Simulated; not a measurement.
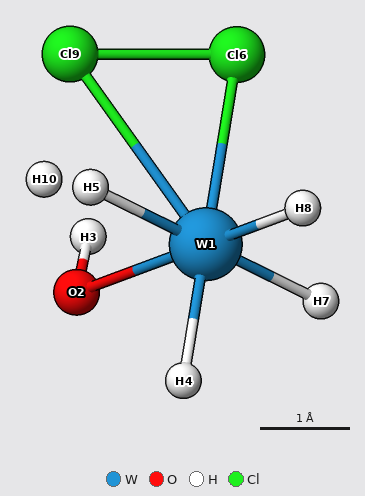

Figure 1. The starting structure (ball-and-stick view, seen at a tilt; atoms are numbered from 1 in the order of the input). Sticks mark near contacts. Bond lengths as drawn: Cl–Cl 1.94 Å, Cl–W 2.39 to 2.69 Å, H–O 1.01 Å, H–W 1.72 Å and O–W 2.29 Å.

## Run report: WH6Cl2O, geometry relaxation (part 1 of 2)

WH6Cl2O, computed with RKS PBE0/def2-SVP.

The input holds or restrains some coordinates. It belongs to a series of runs on one base structure; here: pulled along the bonds that form and break, towards end B. Figures and captions count atoms from 1; the log counts them from 0 in places.

## Input file
```yaml
crystal:
  periodic: [false, false, false]
  atoms:
    - { symbol: W, position_ang: [0.0, 0.0, 0.0] }
    - { symbol: O, position_ang: [0.0, 0.0, 2.29] }
    - { symbol: H, position_ang: [-0.9095, -0.2814, 2.6271] }
    - { symbol: H, position_ang: [1.72, 0.0, 0.0] }
    - { symbol: H, position_ang: [0.0, 1.72, 0.0] }
    - { symbol: Cl, position_ang: [-2.39, 0.0, 0.0] }
    - { symbol: H, position_ang: [0.0, -1.72, 0.0] }
    - { symbol: H, position_ang: [0.0, 0.0, -1.72] }
    - { symbol: Cl, position_ang: [-1.9177, 1.685, 0.8482] }
    - { symbol: H, position_ang: [-0.9971, 0.8761, 2.0562] }
basis:
  gaussian: { orbitals: def2-SVP }
hamiltonian:
  xc: pbe0
relax:
  f_tol: 0.15
  max_steps: 25
  restrain:
    - { distance: [0, 8], at: 2.39, k: 30.0 }
    - { distance: [9, 1], at: 1.01, k: 30.0 }
    - { distance: [0, 1], at: 3.14, k: 30.0 }
    - { distance: [9, 8], at: 2.57, k: 30.0 }
output:
  orbitals: {}
```

Machine: 2 threads of Arm Neoverse V1, 24 GiB of memory available, shared host.

Launch command:
```bash
dft run input.yaml --threads 2 --pin off --max-ram 3072MiB --backend cpu --events-out ev --progress --plain --runs-dir out
```

## Output
```
The last accepted step is kept in [file] (removed where the run ends without a failure and the disk answers)
Engine: dft, aarch64-unknown-linux-gnu
Functional definition: PBE0
  parameter a = 0.25
  parameter kappa = 0.804
  parameter beta = 0.06672455060314922
  exchange = (1 - a)*pbe_x(kappa = kappa, mu = beta*pi^2/3) + a*exact_x
  correlation = pbe_c(beta = beta)
1174 factors; integrals over basis functions are off by at most 5.6e-4 eV
mean field evaluation 1: about -28969.4394 eV, gradient 7.2e1 eV
mean field evaluation 2: about -28892.7726 eV, gradient 1.8e2 eV
mean field evaluation 4: about -28971.8140 eV, gradient 6.8e1 eV
mean field evaluation 8: about -28984.7907 eV, gradient 1.8e0 eV
mean field evaluation 16: about -28984.8843 eV, gradient 6.5e-2 eV
mean field evaluation 32: about -28984.8847 eV, gradient 1.4e-4 eV
mean field -28984.88471880 eV, -1065.1748667554 hartree, gradient 2.3e-5 eV, S^2 0.000000; 4 other end points of the search recorded, 0 dependent functions left out
the calculation of the forces begins
reference -28984.88476459 eV, -1065.1748684381 hartree; 31, 31 occupied and 81, 81 virtual orbitals, 1174 factors
relax step   1: F+E_penalty+E_count = -28984.88471880 eV  Δ(F+E_penalty+E_count) = +0.000e0 eV  max|allowed force component| = 8.529e0 eV/Å  E_restraint = 24.71642391 eV  max|allowed force component, restraints' pulls added| = 2.444e1 eV/Å  Δτ_max = 0.0000 Å  (130 SCF iters, accepted)
  distance W 0 - Cl 8 = 2.6900 Å
  distance H 9 - O 1 = 1.3477 Å
  distance W 0 - O 1 = 2.2900 Å
  distance H 9 - Cl 8 = 1.7208 Å
these checks for a lower state are left out or cut short: starts, cluster_reference, orbital_swaps, neighbouring_geometries, increment
1174 factors; integrals over basis functions are off by at most 5.6e-4 eV
mean field evaluation 64: about -28987.0772 eV, gradient 5.6e-4 eV
mean field -28987.07724229 eV, -1065.2554405076 hartree, gradient 2.6e-5 eV, S^2 0.000000; 0 other end points of the search recorded, 0 dependent functions left out
[... from here on the field's lines of each further geometry are left out, up to the last ...]
relax step   2: F+E_penalty+E_count = -28987.07724229 eV  Δ(F+E_penalty+E_count) = -2.193e0 eV  max|allowed force component| = 8.259e0 eV/Å  E_restraint = 10.65265814 eV  max|allowed force component, restraints' pulls added| = 1.566e1 eV/Å  Δτ_max = 0.1949 Å  (64 SCF iters, accepted)
relax step   3: F+E_penalty+E_count = -28989.68128960 eV  Δ(F+E_penalty+E_count) = -2.604e0 eV  max|allowed force component| = 6.865e0 eV/Å  E_restraint = 2.85862020 eV  max|allowed force component, restraints' pulls added| = 8.406e0 eV/Å  Δτ_max = 0.1943 Å  (55 SCF iters, accepted)
relax step   4: F+E_penalty+E_count = -28992.04092473 eV  Δ(F+E_penalty+E_count) = -2.360e0 eV  max|allowed force component| = 3.582e0 eV/Å  E_restraint = 0.43389843 eV  max|allowed force component, restraints' pulls added| = 3.582e0 eV/Å  Δτ_max = 0.1949 Å  (43 SCF iters, accepted)
relax step   5: F+E_penalty+E_count = -28993.82245377 eV  Δ(F+E_penalty+E_count) = -1.782e0 eV  max|allowed force component| = 1.661e0 eV/Å  E_restraint = 0.02709351 eV  max|allowed force component, restraints' pulls added| = 1.595e0 eV/Å  Δτ_max = 0.1948 Å  (42 SCF iters, accepted)
relax step   6: F+E_penalty+E_count = -28994.68432539 eV  Δ(F+E_penalty+E_count) = -8.619e-1 eV  max|allowed force component| = 1.368e0 eV/Å  E_restraint = 0.00988286 eV  max|allowed force component, restraints' pulls added| = 1.242e0 eV/Å  Δτ_max = 0.1949 Å  (41 SCF iters, accepted)
relax step   7: F+E_penalty+E_count = -28994.98040210 eV  Δ(F+E_penalty+E_count) = -2.961e-1 eV  max|allowed force component| = 1.016e0 eV/Å  E_restraint = 0.00545369 eV  max|allowed force component, restraints' pulls added| = 7.730e-1 eV/Å  Δτ_max = 0.1912 Å  (36 SCF iters, accepted)
relax step   8: F+E_penalty+E_count = -28995.15359529 eV  Δ(F+E_penalty+E_count) = -1.732e-1 eV  max|allowed force component| = 8.058e-1 eV/Å  E_restraint = 0.01361159 eV  max|allowed force component, restraints' pulls added| = 4.743e-1 eV/Å  Δτ_max = 0.1998 Å  (40 SCF iters, accepted)
relax step   9: F+E_penalty+E_count = -28995.33100151 eV  Δ(F+E_penalty+E_count) = -1.774e-1 eV  max|allowed force component| = 1.234e0 eV/Å  E_restraint = 0.02133337 eV  max|allowed force component, restraints' pulls added| = 1.215e0 eV/Å  Δτ_max = 0.1951 Å  (40 SCF iters, accepted)
relax step  10: F+E_penalty+E_count = -28995.63896726 eV  Δ(F+E_penalty+E_count) = -3.080e-1 eV  max|allowed force component| = 1.501e0 eV/Å  E_restraint = 0.02667084 eV  max|allowed force component, restraints' pulls added| = 1.698e0 eV/Å  Δτ_max = 0.1958 Å  (39 SCF iters, accepted)
relax step  11: F+E_penalty+E_count = -28995.94291622 eV  Δ(F+E_penalty+E_count) = -3.039e-1 eV  max|allowed force component| = 1.386e0 eV/Å  E_restraint = 0.02732963 eV  max|allowed force component, restraints' pulls added| = 1.356e0 eV/Å  Δτ_max = 0.1965 Å  (39 SCF iters, accepted)
relax step  12: F+E_penalty+E_count = -28996.22493489 eV  Δ(F+E_penalty+E_count) = -2.820e-1 eV  max|allowed force component| = 8.759e-1 eV/Å  E_restraint = 0.02471056 eV  max|allowed force component, restraints' pulls added| = 9.738e-1 eV/Å  Δτ_max = 0.2000 Å  (38 SCF iters, accepted)
relax step  13: F+E_penalty+E_count = -28996.33011476 eV  Δ(F+E_penalty+E_count) = -1.052e-1 eV  max|allowed force component| = 1.358e0 eV/Å  E_restraint = 0.01802681 eV  max|allowed force component, restraints' pulls added| = 9.025e-1 eV/Å  Δτ_max = 0.1934 Å  (38 SCF iters, accepted)
relax step  14: F+E_penalty+E_count = -28996.36154521 eV  Δ(F+E_penalty+E_count) = -3.143e-2 eV  max|allowed force component| = 1.677e0 eV/Å  E_restraint = 0.01439058 eV  max|allowed force component, restraints' pulls added| = 1.368e0 eV/Å  Δτ_max = 0.1976 Å  (34 SCF iters, accepted)
relax step  15: F+E_penalty+E_count = -28996.40689455 eV  Δ(F+E_penalty+E_count) = -4.535e-2 eV  max|allowed force component| = 1.079e0 eV/Å  E_restraint = 0.02527631 eV  max|allowed force component, restraints' pulls added| = 3.874e-1 eV/Å  Δτ_max = 0.2000 Å  (38 SCF iters, accepted)
relax step  16: F+E_penalty+E_count = -28996.39068518 eV  Δ(F+E_penalty+E_count) = +1.621e-2 eV  max|allowed force component| = 1.731e0 eV/Å  E_restraint = 0.02687457 eV  max|allowed force component, restraints' pulls added| = 1.573e0 eV/Å  Δτ_max = 0.1895 Å  (34 SCF iters, rejected (line search))
the calculation of the forces begins
reference -28996.42585949 eV, -1065.5989958528 hartree; 31, 31 occupied and 81, 81 virtual orbitals, 1168 factors
relax step  17: F+E_penalty+E_count = -28996.42581371 eV  Δ(F+E_penalty+E_count) = -1.892e-2 eV  max|allowed force component| = 8.573e-1 eV/Å  E_restraint = 0.02477302 eV  max|allowed force component, restraints' pulls added| = 1.402e-1 eV/Å  Δτ_max = 0.0947 Å  (34 SCF iters, accepted)
  distance W 0 - Cl 8 = 2.3630 Å
  distance H 9 - O 1 = 0.9845 Å
  distance W 0 - O 1 = 3.1238 Å
  distance H 9 - Cl 8 = 2.5731 Å
1168 factors; integrals over basis functions are off by at most 1.1e-3 eV
mean field evaluation 192: about -28996.4018 eV, gradient 1.4e0 eV
```

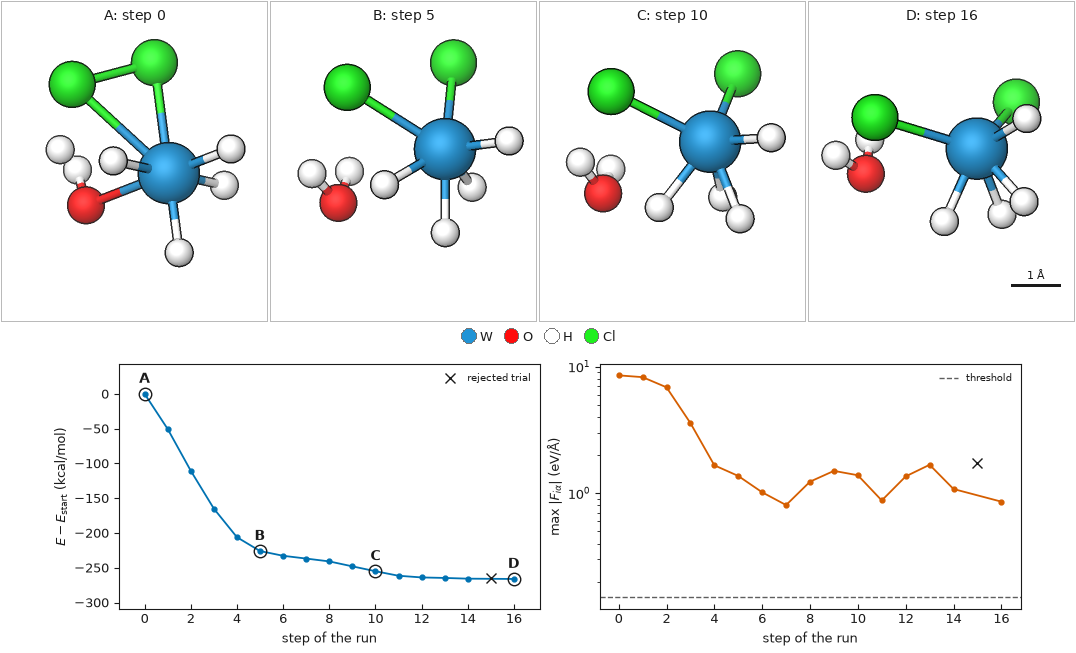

Figure 2. Frames of the restrained relaxation (ball-and-stick view, seen at a tilt) above the curves, on which the letters mark them (the first geometry is step 0 here and step 1 in the log).

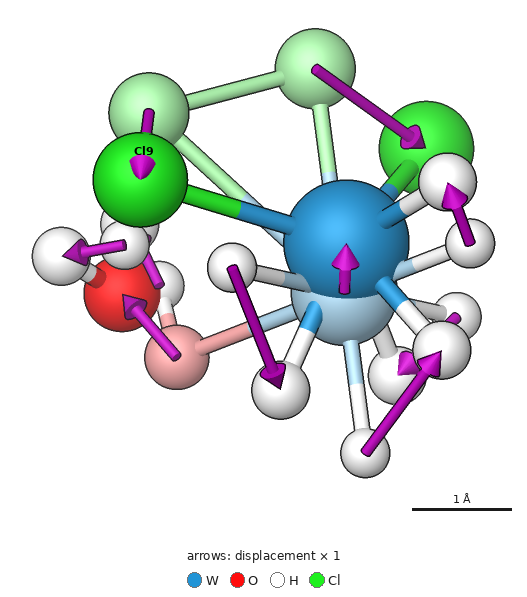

Figure 3. Start (faint) and end (solid) with the displacements as pink arrows, at true length (ball-and-stick view, seen at a tilt). The two geometries are laid on each other by the best rigid fit. The energy falls by 266.1 kcal/mol in 16 geometry steps. The largest force component goes from 8.5 to 0.86 eV/Å. The line search rejected the trial step at point 15 (counted from 0) and went back. The largest move after the best rigid fit is that of Cl6, 1.68 Å. By element the largest moves are Cl 1.68 Å, H 1.52 Å, O 0.96 Å, W 0.56 Å. Among the contacts that change: Cl6–Cl9 1.945 → 4.050 Å, W1–O2 2.290 → 3.124 Å, O2–H10 1.348 → 0.985 Å, W1–Cl9 2.690 → 2.363 Å. New bonds form: O2–H10 (1.35 → 0.98 Å). Bonds break: Cl6–Cl9 (1.94 → 4.05 Å), W1–O2 (2.29 → 3.12 Å). Among the angles that change: H5–W1–H7 180.0° → 58.8°, Cl6–W1–Cl9 44.5° → 121.5°, H4–W1–Cl6 180.0° → 118.2°. (Atoms are counted from 1 in the order of the input.)

```
mean field -28996.42581371 eV, -1065.5989941703 hartree, gradient 2.0e-5 eV, S^2 0.000000; 1 other end points of the search recorded, 0 dependent functions left out
the calculation of the forces begins
reference -28996.42585949 eV, -1065.5989958528 hartree; 31, 31 occupied and 81, 81 virtual orbitals, 1168 factors
Total energy: -28996.42585949 eV, -1065.5989958528 hartree
Atom 0 at    -0.434131     0.231308    -0.305090 Å, force    -0.273358     0.857340     0.674424 eV/Å
Atom 1 at    -0.736204     0.130972     2.802457 Å, force    -0.268369     0.825385    -0.462830 eV/Å
Atom 2 at    -1.574554    -0.317987     2.973762 Å, force     0.068974     0.015739    -0.021056 eV/Å
Atom 3 at     0.926716     0.048767    -1.245772 Å, force    -0.027743    -0.000567    -0.002960 eV/Å
Atom 4 at     1.004301     0.700503     0.382357 Å, force     0.008164     0.016492     0.001035 eV/Å
Atom 5 at    -1.761727    -1.587945     0.031202 Å, force    -0.008367    -0.025463    -0.041355 eV/Å
Atom 6 at     0.696923    -0.882785     0.158631 Å, force     0.025303    -0.020232     0.033080 eV/Å
Atom 7 at    -0.598148     0.510442    -1.958436 Å, force    -0.005203    -0.065115     0.029292 eV/Å
Atom 8 at    -1.029825     2.365248     0.516497 Å, force     0.237746    -0.767156    -0.304903 eV/Å
Atom 9 at    -0.987651     1.081178     2.745893 Å, force     0.242853    -0.836424     0.095273 eV/Å
Dipole moment:    -0.336800     0.026207     0.148265 e Å
```

## Trajectory as extended XYZ (Å, eV, eV/Å), 17 frames, from step=1 to step=17
```
10
Properties=species:S:1:pos:R:3:forces:R:3 step=1 energy=-28984.88472
W     0.0000    0.0000    0.0000   -3.3875  -0.4909   0.6992
O     0.0000    0.0000    2.2900   -5.4602   2.3507  -0.4666
H    -0.9095   -0.2814    2.6271    1.9728  -1.6129   0.5306
H     1.7200    0.0000    0.0000   -0.0384   0.0616  -0.4223
H     0.0000    1.7200    0.0000    2.8572   1.5544  -0.9461
Cl   -2.3900    0.0000    0.0000   -2.4533  -8.5291  -4.7758
H     0.0000   -1.7200    0.0000    1.6702  -1.1674   0.0168
H     0.0000    0.0000   -1.7200    0.1305   0.1514   0.2034
Cl   -1.9177    1.6850    0.8482    1.3960   8.2083   5.0069
H    -0.9971    0.8761    2.0562    3.3127  -0.5261   0.1539
10
Properties=species:S:1:pos:R:3:forces:R:3 step=2 energy=-28987.07724
W    -0.0898    0.0452   -0.1257   -3.6270   0.5465   1.4067
O    -0.0358    0.0407    2.4497   -4.5072   3.2234  -1.9539
H    -0.9187   -0.3096    2.6466    0.4263  -2.8198   1.2522
H     1.7114    0.0012   -0.0061   -0.9647  -0.2324  -0.1096
H     0.0325    1.7409   -0.0126    3.0754   1.0315   0.1556
Cl   -2.4179   -0.0699   -0.0441   -2.4996  -8.2590  -3.5257
H     0.0187   -1.7285   -0.0009    1.3755   0.2194   0.7508
H     0.0008    0.0020   -1.7292    0.3037   0.1737  -1.6642
Cl   -1.9273    1.7672    0.7493    2.3818   6.2832   3.1082
H    -0.8681    0.7905    2.1746    4.0357  -0.1664   0.5800
10
Properties=species:S:1:pos:R:3:forces:R:3 step=3 energy=-28989.68129
W    -0.2192    0.1234   -0.2477   -1.6013   0.2830   2.5728
O    -0.0698    0.0830    2.5782   -2.0272   0.1164  -1.1907
H    -0.9244   -0.3672    2.6718    0.5609  -2.7872   1.0915
H     1.6798   -0.0070   -0.0028   -1.8659  -0.0362  -0.1177
H     0.0897    1.7556    0.0074    2.2787   0.2552   0.7017
Cl   -2.4623   -0.1966   -0.0830   -2.0745  -6.8650  -2.1018
H     0.0379   -1.7025    0.0236    0.4013   1.6795   0.8544
H     0.0089    0.0057   -1.7797    0.4161   0.0642  -3.1061
Cl   -1.8937    1.8543    0.6320    2.6093   4.4028   1.5758
H    -0.7410    0.7311    2.3017    1.3025   2.8872  -0.2800
```

Timing: the PBE0/def2-SVP relaxation behind this (10 atoms in its input) took 81 s on 2 threads of Arm Neoverse V1. The machine was shared, so the time is rough. The program was a development build.
